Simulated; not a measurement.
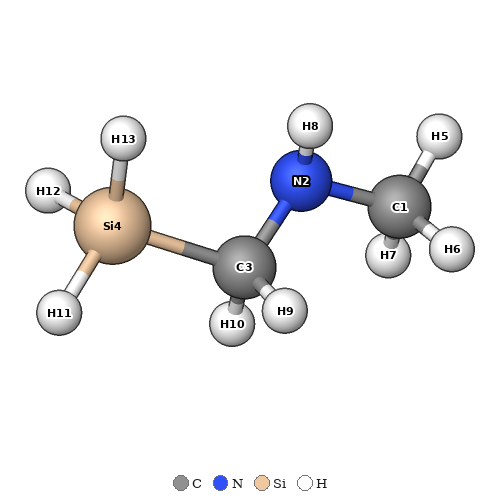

The system is C₂H₉NSi, SMILES CNC[SiH3]; the picture shows the reference structure. Coordinates scanned: (1) dihedral C1–N2–C3–Si4; (2) dihedral N2–C3–Si4–H11. Nothing is relaxed (all other coordinates rigid). The grid has 12 × 11 points. Points are written as (first, second). Energies: kcal/mol, counted from the lowest grid point. Energies and slopes of some neighbouring points disagree (a jump in structure or state, or too coarse a mesh). These are results of an electronic-structure code, RKS PBE0-D4/def2-SVP, not measurements.

Its coordinates:

```json
{"atom": "C", "x (Å)": "-0.8777", "y (Å)": "1.8242", "z (Å)": "0.1325"}
{"atom": "N", "x (Å)": "-0.6744", "y (Å)": "0.4071", "z (Å)": "0.3019"}
{"atom": "C", "x (Å)": "0.5442", "y (Å)": "-0.0995", "z (Å)": "-0.2862"}
{"atom": "Si", "x (Å)": "0.6239", "y (Å)": "-1.9836", "z (Å)": "-0.1363"}
{"atom": "H", "x (Å)": "-1.7986", "y (Å)": "2.1381", "z (Å)": "0.6474"}
{"atom": "H", "x (Å)": "-0.0417", "y (Å)": "2.4559", "z (Å)": "0.5069"}
{"atom": "H", "x (Å)": "-1.0063", "y (Å)": "2.0590", "z (Å)": "-0.9372"}
{"atom": "H", "x (Å)": "-0.7199", "y (Å)": "0.1606", "z (Å)": "1.2874"}
{"atom": "H", "x (Å)": "1.4780", "y (Å)": "0.3611", "z (Å)": "0.1142"}
{"atom": "H", "x (Å)": "0.5460", "y (Å)": "0.1323", "z (Å)": "-1.3675"}
{"atom": "H", "x (Å)": "1.9581", "y (Å)": "-2.4842", "z (Å)": "-0.5928"}
{"atom": "H", "x (Å)": "-0.4465", "y (Å)": "-2.6301", "z (Å)": "-0.9519"}
{"atom": "H", "x (Å)": "0.4352", "y (Å)": "-2.3759", "z (Å)": "1.2968"}
```

Range: dihedral C1–N2–C3–Si4 from −180 to 150°; dihedral N2–C3–Si4–H11 from −263 to −83°.

Question: What landscape does the calculation give?

Answer: The lowest grid point is at (−180°, −173°). Some other grid points that lie below all their computed neighbours, which need not make them true minima: (−90°, −191°) (2.5 kcal/mol higher); (90°, −173°) (3.6 kcal/mol higher). The highest grid point, (0°, −119°), lies 23.3 kcal/mol above the lowest. At the highest point the unbonded atoms C1···Si4 come to 2.75 Å, against 4.10 Å at the lowest; the sum of their van der Waals radii is about 4.0 Å.

```
dihedral N2–C3–Si4–H11 ↓, dihedral C1–N2–C3–Si4 →  −180  −150  −120  −90  −60   −30     0    30   60   90  120  150
                                              −83   1.2   2.6   4.1  2.8  5.5  12.3  16.1   8.5  3.8  4.2  4.9  3.0
                                             −101   2.2   4.0   5.7  4.0  6.2  17.1  21.6  13.8  4.7  5.4  6.1  3.8
                                             −119   2.4   4.4   6.7  5.0  5.5  17.7  23.3  19.6  6.0  6.1  7.0  4.3
                                             −137   1.6   3.6   6.1  5.0  4.2  13.1  20.3  19.9  6.9  5.6  6.9  4.0
                                             −155   0.5   2.1   4.6  4.0  3.3   8.2  14.9  14.5  6.6  4.5  5.9  3.2
                                             −173   0.0   1.2   3.3  2.9  3.3   6.5  11.4   9.0  5.2  3.6  4.9  2.6
                                             −191   0.5   1.7   3.3  2.5  4.4   8.7  12.4   7.2  4.1  3.7  4.6  2.7
                                             −209   1.6   3.1   4.7  3.2  5.7  13.4  17.3   9.8  4.1  4.8  5.4  3.4
                                             −227   2.4   4.3   6.2  4.5  5.9  17.0  21.6  15.4  5.2  5.9  6.7  4.2
                                             −245   2.3   4.3   6.7  5.2  5.0  15.7  21.6  19.4  6.4  6.2  7.3  4.4
                                             −263   1.3   3.1   5.7  4.8  3.8  10.8  17.6  17.5  6.9  5.4  6.8  3.9
```

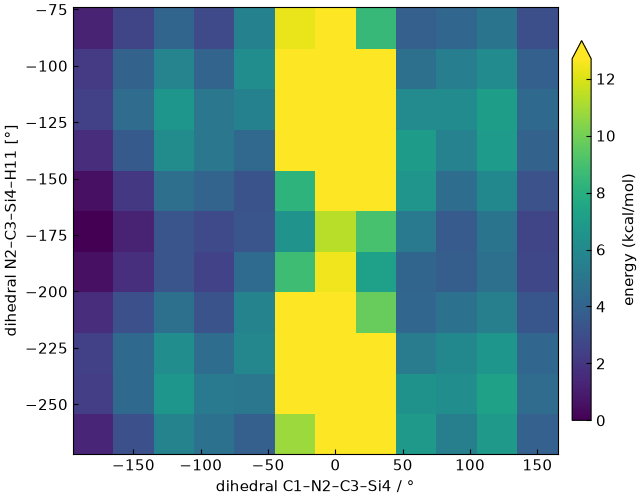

Drawn: one coloured cell a grid point, one colour for all values above the top of the scale.

Each point was launched as `dft run input.yaml --threads 1 --pin off --max-ram 2560MiB --backend cpu --events-out ev --progress --plain --runs-dir out`. The whole map (132 points run) took 12 min on 1 thread of Arm Neoverse V1 (shared host).
